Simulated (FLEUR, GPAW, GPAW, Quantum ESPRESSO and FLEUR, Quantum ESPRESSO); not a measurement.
**Do GPAW, Quantum ESPRESSO and FLEUR agree on the magnetism of MnGa3As4 (GaAs16x211 Mn2 nn)?**

The same cells, starting moments, k meshes and smearing of MnGa3As4 (GaAs16x211 Mn2 nn) go to GPAW, Quantum ESPRESSO and FLEUR. The programs differ in their basis and their treatment of the core. How much does that matter?

Main program and level: GPAW, Quantum ESPRESSO and FLEUR; PBE, collinear spins, no spin–orbit coupling, Fermi–Dirac smearing of 0.05 eV.

**1. Starting point**

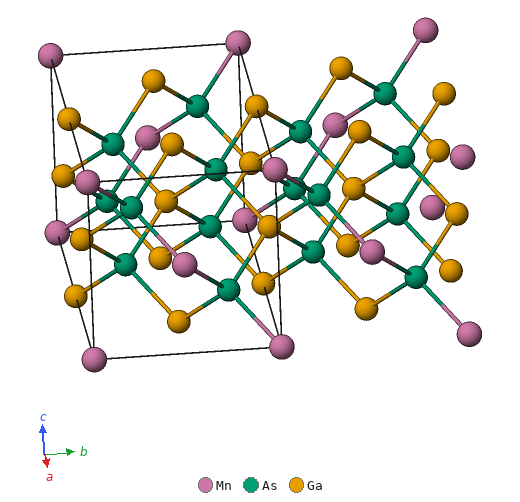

The starting structure, seen slightly off an axis (manganese pink, arsenic teal, gallium orange). 1×2×1 cells are drawn. Bonds to atoms that aren't drawn are left out. Some periodic images of atoms are drawn too.

The cell is a made-up one and need not be a known phase.

**2. Parallel start in GPAW**

Plane waves with the program's own PAW setups, which fix its choice of frozen core and projectors.

order1.py

```python
import json
import numpy as np
from ase import Atoms
from ase.parallel import paropen, parprint
from gpaw import GPAW

atoms = Atoms(['Mn', 'As', 'Mn', 'As', 'Ga', 'As', 'Ga', 'As', 'Ga', 'As', 'Ga', 'As', 'Ga', 'As', 'Ga', 'As'],
    cell=[[11.306, 0.0, 0.0],
         [0.0, 5.653, 0.0],
         [0.0, 0.0, 5.653]],
    scaled_positions=[[0.0, 0.0, 0.0],
         [0.125, 0.25, 0.25],
         [0.0, 0.5, 0.5],
         [0.125, 0.75, 0.75],
         [0.25, 0.0, 0.5],
         [0.375, 0.25, 0.75],
         [0.25, 0.5, 0.0],
         [0.375, 0.75, 0.25],
         [0.5, 0.0, 0.0],
         [0.625, 0.25, 0.25],
         [0.5, 0.5, 0.5],
         [0.625, 0.75, 0.75],
         [0.75, 0.0, 0.5],
         [0.875, 0.25, 0.75],
         [0.75, 0.5, 0.0],
         [0.875, 0.75, 0.25]],
    pbc=True,
    magmoms=[4.5, 0.0, 4.5, 0.0, 0.0, 0.0, 0.0, 0.0, 0.0, 0.0, 0.0, 0.0, 0.0, 0.0, 0.0, 0.0])
atoms.calc = GPAW(mode={'name': 'pw', 'ecut': 450},
    xc='PBE',
    kpts={'size': (3, 5, 5), 'gamma': True},
    occupations={'name': 'fermi-dirac', 'width': 0.05},
    convergence={'density': 1e-05, 'energy': 1e-05},
    maxiter=200,
    mixer={'name': 'pulay', 'beta': 0.05, 'nmaxold': 6, 'weight': 50},
    symmetry={'tolerance': 1e-4},
    txt='order1.txt')
e = atoms.get_potential_energy(force_consistent=True)
res = {'free_energy': e, 'energy_sigma0': atoms.get_potential_energy(), 'fermi_energy': atoms.calc.get_fermi_level()}
res['moments'] = atoms.get_magnetic_moments().tolist()
res['total'] = atoms.get_magnetic_moment()
parprint('site moments (muB):', np.round(res['moments'], 3))
parprint(f"total moment: {res['total']:.3f} muB")
parprint(f'free energy: {e:.6f} eV')
atoms.calc.write('order1.gpw')
with paropen('results.json', 'w') as f:
    json.dump(res, f)
```

On the command line:

```console
$ OMP_NUM_THREADS=1 mpirun -n 4 gpaw python order1.py > order1.log
```

Numbers of over 12 decimals in the logs are rounded to 6 here.

The program printed:

```text
site moments (muB): [ 3.609 -0.063  3.609 -0.063  0.031 -0.     0.031 -0.     0.006 -0.
  0.006 -0.     0.031 -0.063  0.031 -0.063]
total moment: 8.000 muB
free energy: -77.134016 eV

--- order1.txt ---
Input parameters:
  mode=PW(ecut=450),
  convergence={'density': 1e-05, 'energy': 1e-05},
  kpts=MonkhorstPack(size=(3, 5, 5), gamma=True),
  maxiter=200,
  mixer=Pulay(name='pulay', nmaxold=6, beta=0.05, weight=50, sigma=0.015, g_ss=None),
  occupations=Occupations(name='fermi-dirac', width=0.05),
  symmetry=Symmetry(tolerance=0.0001),
  xc=XC(name='PBE')

Diagonalizing LCAO Hamiltonian
Converting LCAO to pw mode
    .---------------------------.
   /|                           |
  / |  As            As         |
 *  |                           |
 |  |       As            As    |
 |Mn|            Ga             |
 |  |   Ga    As      Ga    As  |
 |  .---------------------------.
 | / As            As          /
 |/      Ga             Ga    /
 Mn------------Ga------------*

Atoms  # Å, Bohr magnetons
|    | symbol |        x |        y |        z |    initial magnetic moments |
|----|--------|----------|----------|----------|-----------------------------|
|  0 |     Mn | 0.000000 | 0.000000 | 0.000000 | ( 0.0000,  0.0000,  4.5000) |
|  1 |     As | 1.413250 | 1.413250 | 1.413250 | ( 0.0000,  0.0000,  0.0000) |
|  2 |     Mn | 0.000000 | 2.826500 | 2.826500 | ( 0.0000,  0.0000,  4.5000) |
|  3 |     As | 1.413250 | 4.239750 | 4.239750 | ( 0.0000,  0.0000,  0.0000) |
|  4 |     Ga | 2.826500 | 0.000000 | 2.826500 | ( 0.0000,  0.0000,  0.0000) |
[...]
Zero:              0.413619
  External:          0.000000
  Xc:              -99.366644
  Entropy:          -0.019615
  Spinorbit:         0.000000
  ----------------------------
  Free energy:     -77.134016
  Extrapolated:    -77.124209

dipole moment: (-50.694756, -55.990513, -55.990513)  # |e|*Ang

Total magnetic moment: (0.000000, 0.000000, 7.999882)

Local magnetic moments
|        x |        y |         z |
|----------|----------|-----------|
| 0.000000 | 0.000000 |  3.608774 |  # Mn   0
| 0.000000 | 0.000000 | -0.063189 |  # As   1
| 0.000000 | 0.000000 |  3.608774 |  # Mn   2
| 0.000000 | 0.000000 | -0.063189 |  # As   3
| 0.000000 | 0.000000 |  0.031104 |  # Ga   4
[...]
| 0.000000 | 0.000000 |  0.031104 |  # Ga  12
| 0.000000 | 0.000000 | -0.063189 |  # As  13
| 0.000000 | 0.000000 |  0.031104 |  # Ga  14
| 0.000000 | 0.000000 | -0.063189 |  # As  15

Fermi level: 4.857
Eigenvalues  # (at kpt = [0.000, 0.000, 0.000])
| band index |      eig [eV] | occ [0-1] |      eig [eV] | occ [0-1] |
|------------|---------------|-----------|---------------|-----------|
|          0 |       -76.432 |     1.000 |       -72.446 |     1.000 |
|        ... |               |           |               |           |
|         36 |         2.538 |     1.000 |         3.566 |     1.000 |
|         37 |         2.567 |     1.000 |         3.936 |     1.000 |
|         38 |         2.568 |     1.000 |         4.223 |     1.000 |
|         39 |         2.691 |     1.000 |         4.223 |     1.000 |
[...]
|         48 |         5.961 |     0.000 |         6.452 |     0.000 |
|         49 |         6.044 |     0.000 |         6.805 |     0.000 |
|         50 |         6.044 |     0.000 |         6.874 |     0.000 |
|        ... |               |           |               |           |
|         62 |         9.538 |     0.000 |         9.542 |     0.000 |

No gap
No difference between direct/indirect transitions

[key lines of the parts left out:]
Converged in 30 steps
```

Spin moment in the augmentation sphere by atom:

```tsv
atom	spin moment in the augmentation sphere (μB)
Mn1	3.61
As2	-0.06
Mn3	3.61
As4	-0.06
Ga5	0.03
As6	0.00
Ga7	0.03
As8	0.00
Ga9	0.01
As10	0.00
Ga11	0.01
As12	0.00
Ga13	0.03
As14	-0.06
Ga15	0.03
As16	-0.06
```

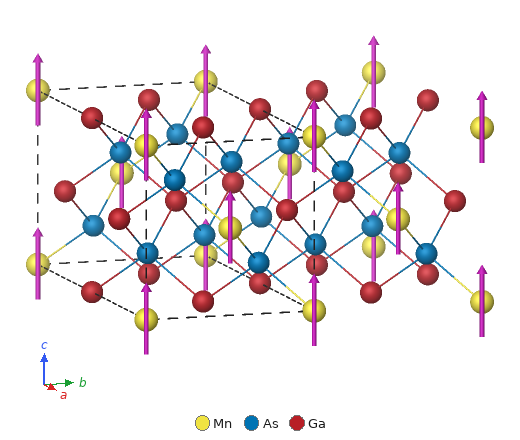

Spin moment in the augmentation sphere as arrows, the longest 3.61 μB. Up and down stand for the sign. Arrows give size and sign along the axis of quantisation, drawn up and down the page. Bonds to atoms that aren't drawn are left out. 1×2×1 cells are drawn. Some periodic images of atoms are drawn too.

The run ends ferromagnetic, with a net moment of 8.00 μB a cell.

**3. Parallel start in Quantum ESPRESSO**

Plane waves with published pseudopotentials, named in the input.

pw.in

```
&CONTROL
  calculation = 'scf'
  prefix = 'pwscf'
  outdir = './tmp'
  pseudo_dir = './pseudo'
  disk_io = 'nowf'
/
&SYSTEM
  ibrav = 0
  celldm(1) = 8
  nat = 16
  ntyp = 3
  ecutwfc = 40
  ecutrho = 280
  nbnd = 118
  occupations = 'smearing'
  smearing = 'fd'
  degauss = 0.00367493
  nspin = 2
  starting_magnetization(1) = 0.3
  starting_magnetization(2) = 0
  starting_magnetization(3) = 0
/
&ELECTRONS
  conv_thr = 3.2d-08
  electron_maxstep = 150
  mixing_beta = 0.3
/
ATOMIC_SPECIES
Mn     54.9380 mn_pbe_v1.5.uspp.F.UPF
As     74.9216 as_pbe_v1.uspp.F.UPF
Ga     69.7230 ga_pbe_v1.4.uspp.F.UPF
CELL_PARAMETERS alat
   2.6706554456274    0.0000000000000    0.0000000000000
   0.0000000000000    1.3353277228137    0.0000000000000
   0.0000000000000    0.0000000000000    1.3353277228137
ATOMIC_POSITIONS crystal
Mn      0.0000000000    0.0000000000    0.0000000000
As      0.1250000000    0.2500000000    0.2500000000
Mn      0.0000000000    0.5000000000    0.5000000000
As      0.1250000000    0.7500000000    0.7500000000
Ga      0.2500000000    0.0000000000    0.5000000000
As      0.3750000000    0.2500000000    0.7500000000
Ga      0.2500000000    0.5000000000    0.0000000000
As      0.3750000000    0.7500000000    0.2500000000
Ga      0.5000000000    0.0000000000    0.0000000000
As      0.6250000000    0.2500000000    0.2500000000
Ga      0.5000000000    0.5000000000    0.5000000000
As      0.6250000000    0.7500000000    0.7500000000
Ga      0.7500000000    0.0000000000    0.5000000000
As      0.8750000000    0.2500000000    0.7500000000
Ga      0.7500000000    0.5000000000    0.0000000000
As      0.8750000000    0.7500000000    0.2500000000
K_POINTS automatic
3 5 5 0 0 0
```

On the command line:

```console
$ OMP_NUM_THREADS=1 mpirun -n 4 pw.x -nk 4 -in pw.in > pw.out
```

The program printed:

```text
Program PWSCF v.7.5 starts
     [... lines left out ...]
     number of atoms/cell      =           16
     [... lines left out ...]
     number of electrons       =       184.00
     number of Kohn-Sham states=          118
     kinetic-energy cutoff     =      40.0000  Ry
     charge density cutoff     =     280.0000  Ry
     scf convergence threshold =      3.2E-08
     [... lines left out ...]
      8 Sym. Ops. (no inversion) found
     [... lines left out ...]
     number of k points=    12  Fermi-Dirac smearing, width (Ry)=  0.0037
     [... lines left out ...]
     iteration # 15     ecut=    40.00 Ry     beta= 0.30
     [... lines left out ...]
     Magnetic moment per site  (integrated on atomic sphere of radius R)
     atom   1 (R=0.239)  charge= 13.0626  magn=  3.5791
     atom   2 (R=0.239)  charge=  2.7334  magn= -0.0691
     atom   3 (R=0.239)  charge= 13.0626  magn=  3.5791
     atom   4 (R=0.239)  charge=  2.7334  magn= -0.0691
     atom   5 (R=0.239)  charge= 17.0459  magn=  0.0263
     atom   6 (R=0.239)  charge=  2.7255  magn= -0.0016
     atom   7 (R=0.239)  charge= 17.0459  magn=  0.0263
     atom   8 (R=0.239)  charge=  2.7255  magn= -0.0016
     atom   9 (R=0.239)  charge= 17.0496  magn=  0.0048
     atom  10 (R=0.239)  charge=  2.7255  magn= -0.0016
     atom  11 (R=0.239)  charge= 17.0496  magn=  0.0048
     atom  12 (R=0.239)  charge=  2.7255  magn= -0.0016
     atom  13 (R=0.239)  charge= 17.0459  magn=  0.0263
     atom  14 (R=0.239)  charge=  2.7334  magn= -0.0691
     atom  15 (R=0.239)  charge= 17.0459  magn=  0.0263
     atom  16 (R=0.239)  charge=  2.7334  magn= -0.0691
     [... lines left out ...]
     the Fermi energy is     7.2356 ev
!    total energy              =   -3236.87142179 Ry
     estimated scf accuracy    <       0.00000002 Ry
     smearing contrib. (-TS)   =      -0.00144495 Ry
     [... lines left out ...]
     total magnetization       =     8.00 Bohr mag/cell
     absolute magnetization    =     8.83 Bohr mag/cell
     convergence has been achieved in  15 iterations
   JOB DONE.
```

Run time: 8.9 min. Hardware: 4 MPI ranks of Intel Xeon at 2.70GHz, shared host; peak memory 1.9 GiB.

The run ends ferromagnetic, with a net moment of 8 μB a cell, as in GPAW.

(Continued in part 2 of 2.)

[Logs and program files are shortened in this print: banners, set-up blocks, solver, clock and traceback lines can be left out without a mark of their own.]

[Logs are printed without paths, hosts, clocks, repeated set-up lines and the standing remarks that a program may print on its own settings, such as how far it seeks lower states.]

[Hosts, paths, dates, database ids (printed as entryN), source tags and the programs' standing remarks are cut or masked in the printed files.]

[Where a cell is said to come from a database of computed structures, the database is the Materials Project.]
